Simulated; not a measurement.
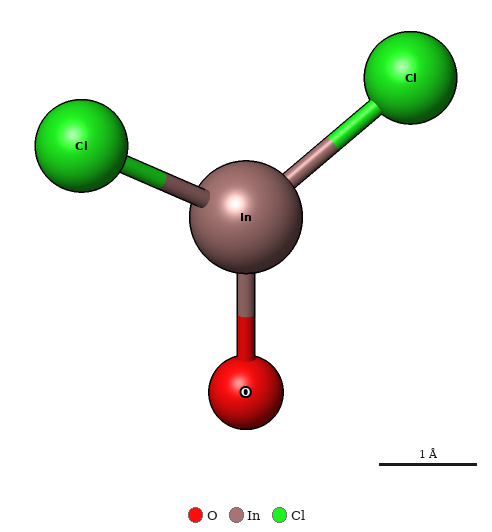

Figure 1. The structure as given in the input (ball-and-stick view, seen at a tilt). Sticks mark near contacts. Bond lengths as drawn: Cl–In 2.27 Å and In–O 1.95 Å.

## Run report: InCl2O, frequency calculation

InCl2O, multiplicity 2, computed with HF/STO-3G, UHF.

The geometry was optimised with HF/STO-3G.

Input:
```yaml
crystal:
  periodic: [false, false, false]
  atoms:
    - {symbol: O, position_ang: [0.605929, 1.013424, 1.666635]}
    - {symbol: In, position_ang: [0.042643, 0.034901, 0.076132]}
    - {symbol: Cl, position_ang: [0.703254, -2.102966, -0.282889]}
    - {symbol: Cl, position_ang: [-1.296326, 0.994341, -1.480278]}
basis:
  gaussian:
    orbitals: STO-3G
magnetization:
  spin_polarized: true
  initial_magnetization: 1
hamiltonian:
  xc: hf
phonons:
  temperatures: {t_min: 298.15, t_max: 298.15, t_step: 1}
```

Hardware: 1 thread of AMD EPYC (Zen 5), 16 GiB of memory available, shared host.

Launch command:
```bash
dft run run.yaml --threads 1 --pin off --max-ram 3480MiB --events-out events.jsonl --progress --plain --runs-dir runs
```

Output:
```
Functional definition: HF
  name "HF"
  exchange = exact_x
  correlation = 0
672 factors; integrals over basis functions are off by at most 1.4e-5 eV
mean field evaluation 1: about -181390.2549 eV, gradient 1.4e1 eV
mean field evaluation 2: about -181390.2872 eV, gradient 1.4e1 eV
mean field evaluation 4: about -181392.5044 eV, gradient 8.9e-1 eV
mean field evaluation 8: about -181392.5235 eV, gradient 1.6e-3 eV
mean field evaluation 16: about -181392.3985 eV, gradient 8.1e-1 eV
mean field evaluation 32: about -181392.2910 eV, gradient 5.9e-1 eV
mean field -181392.52144938 eV, -6666.0522109977 hartree, gradient 1.2e-5 eV, S^2 0.769573; 2 other end points of the search recorded, 0 dependent functions left out
the calculation of the forces begins
reference -181392.52144938 eV, -6666.0522109977 hartree; 46, 45 occupied and 4, 5 virtual orbitals, 672 factors
these checks for a lower state are left out or cut short: stability, starts, cluster_reference, orbital_swaps, neighbouring_geometries, increment
672 factors; integrals over basis functions are off by at most 1.4e-5 eV
mean field evaluation 64: about -181392.5214 eV, gradient 2.1e-6 eV
mean field -181392.52142966 eV, -6666.0522102730 hartree, gradient 2.1e-6 eV, S^2 0.769735; 0 other end points of the search recorded, 0 dependent functions left out
the calculation of the forces begins
reference -181392.52142966 eV, -6666.0522102730 hartree; 46, 45 occupied and 4, 5 virtual orbitals, 672 factors
these checks for a lower state are left out or cut short: stability, starts, cluster_reference, orbital_swaps, neighbouring_geometries, increment
672 factors; integrals over basis functions are off by at most 1.4e-5 eV
mean field -181392.52142928 eV, -6666.0522102591 hartree, gradient 2.1e-6 eV, S^2 0.769415; 0 other end points of the search recorded, 0 dependent functions left out
the calculation of the forces begins
reference -181392.52142928 eV, -6666.0522102591 hartree; 46, 45 occupied and 4, 5 virtual orbitals, 672 factors
these checks for a lower state are left out or cut short: stability, starts, cluster_reference, orbital_swaps, neighbouring_geometries, increment
672 factors; integrals over basis functions are off by at most 1.4e-5 eV
mean field -181392.52139567 eV, -6666.0522090237 hartree, gradient 2.9e-6 eV, S^2 0.769437; 0 other end points of the search recorded, 0 dependent functions left out
the calculation of the forces begins
reference -181392.52139567 eV, -6666.0522090237 hartree; 46, 45 occupied and 4, 5 virtual orbitals, 672 factors
these checks for a lower state are left out or cut short: stability, starts, cluster_reference, orbital_swaps, neighbouring_geometries, increment
672 factors; integrals over basis functions are off by at most 1.4e-5 eV
mean field -181392.52139592 eV, -6666.0522090330 hartree, gradient 2.2e-6 eV, S^2 0.769712; 0 other end points of the search recorded, 0 dependent functions left out
the calculation of the forces begins
reference -181392.52139592 eV, -6666.0522090330 hartree; 46, 45 occupied and 4, 5 virtual orbitals, 672 factors
these checks for a lower state are left out or cut short: stability, starts, cluster_reference, orbital_swaps, neighbouring_geometries, increment
672 factors; integrals over basis functions are off by at most 1.4e-5 eV
mean field -181392.52144711 eV, -6666.0522109142 hartree, gradient 2.5e-6 eV, S^2 0.769563; 0 other end points of the search recorded, 0 dependent functions left out
the calculation of the forces begins
reference -181392.52144711 eV, -6666.0522109142 hartree; 46, 45 occupied and 4, 5 virtual orbitals, 672 factors
these checks for a lower state are left out or cut short: stability, starts, cluster_reference, orbital_swaps, neighbouring_geometries, increment
672 factors; integrals over basis functions are off by at most 1.4e-5 eV
mean field evaluation 96: about -181392.5212 eV, gradient 1.3e-1 eV
mean field -181392.52144699 eV, -6666.0522109097 hartree, gradient 2.4e-6 eV, S^2 0.769584; 0 other end points of the search recorded, 0 dependent functions left out
the calculation of the forces begins
reference -181392.52144699 eV, -6666.0522109097 hartree; 46, 45 occupied and 4, 5 virtual orbitals, 672 factors
these checks for a lower state are left out or cut short: stability, starts, cluster_reference, orbital_swaps, neighbouring_geometries, increment
672 factors; integrals over basis functions are off by at most 1.4e-5 eV
mean field -181392.52142296 eV, -6666.0522100268 hartree, gradient 2.1e-6 eV, S^2 0.769587; 0 other end points of the search recorded, 0 dependent functions left out
the calculation of the forces begins
reference -181392.52142296 eV, -6666.0522100268 hartree; 46, 45 occupied and 4, 5 virtual orbitals, 672 factors
these checks for a lower state are left out or cut short: stability, starts, cluster_reference, orbital_swaps, neighbouring_geometries, increment
672 factors; integrals over basis functions are off by at most 1.4e-5 eV
mean field -181392.52142281 eV, -6666.0522100212 hartree, gradient 2.1e-6 eV, S^2 0.769560; 0 other end points of the search recorded, 0 dependent functions left out
the calculation of the forces begins
reference -181392.52142281 eV, -6666.0522100212 hartree; 46, 45 occupied and 4, 5 virtual orbitals, 672 factors
Total energy: -181392.52144938 eV, -6666.0522109977 hartree
Atom 0 at     0.605929     1.013424     1.666635 Å, force     0.000035     0.000061     0.000099 eV/Å
Atom 1 at     0.042643     0.034901     0.076132 Å, force    -0.000037    -0.000065    -0.000105 eV/Å
Atom 2 at     0.703254    -2.102966    -0.282889 Å, force     0.000022    -0.000031     0.000016 eV/Å
Atom 3 at    -1.296326     0.994341    -1.480278 Å, force    -0.000020     0.000034    -0.000010 eV/Å
Dipole moment:     0.123159     0.213948     0.347754 e Å
Vibrations: 111.69 129.00 130.16 392.98 413.50 588.91 cm⁻¹, zero-point energy 0.109493 eV
```

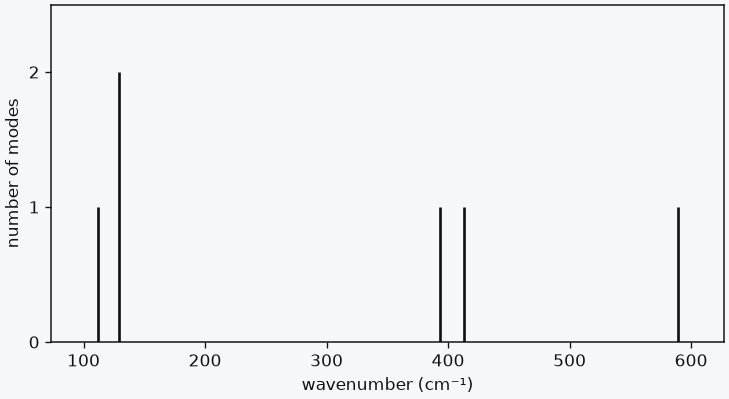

Figure 2. Harmonic vibrational wavenumbers from the force constants; neighbouring modes closer than 3 cm⁻¹ are counted in one stick. 6 modes from 112 to 589 cm⁻¹, none imaginary.

Results in brief:

| quantity | value |
| --- | --- |
| outcome | converged |
| total energy | −6666.052211 hartree |
| basis functions | 50 |
| largest force | 0.000 eV/Å |
| ⟨S²⟩ | 0.770 |
| zero-point energy | 0.004024 hartree |
| dipole moment | 2.05 D |
| wavenumbers, lowest and highest | 112 and 589 cm⁻¹ |
| wall time | 7.5 s |
| peak memory | 0.21 GiB |
